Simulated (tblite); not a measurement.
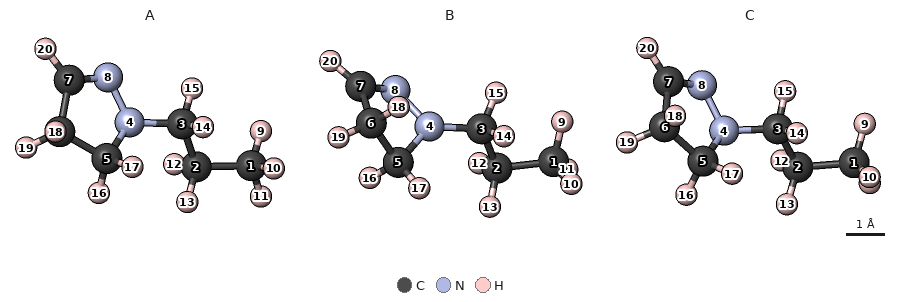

3 geometries from one relaxation of C6H12N2, in shuffled order. A ball-and-stick model, seen at a tilt.

Level of theory: GFN2-xTB geometry optimisation, gas phase in tblite. 

### Order the frames from highest to lowest energy.

B, C, A. They are steps 0, 29, 112, at +28.5 kcal/mol, +2.81 kcal/mol relative to the last. After 112 geometry steps the energy has fallen by 28.5 kcal/mol. The largest move after the best rigid fit is that of H18, 1.34 Å. Largest moves by element: H 1.34 Å, N 0.67 Å, C 0.47 Å. Some distances before and after: N4–N8 1.395 → 1.347 Å, C1–H9 1.128 → 1.088 Å, C2–H12 1.119 → 1.091 Å, C7–N8 1.297 → 1.270 Å. Bond angles that change, for instance: C3–N4–N8 128.2° → 117.6°, C3–N4–C5 128.9° → 119.9°, H16–C5–H17 116.9° → 108.6°. Groups turn about C5–C6 by about 60°, C6–C7 by about 35°, C1–C2 by about 35°.

Timing: the GFN2-xTB geometry optimisation behind this (20 atoms in its input) took 0.66 s on one thread of Arm Neoverse V2, with a peak memory of 0.18 GiB. The host was shared with other jobs.
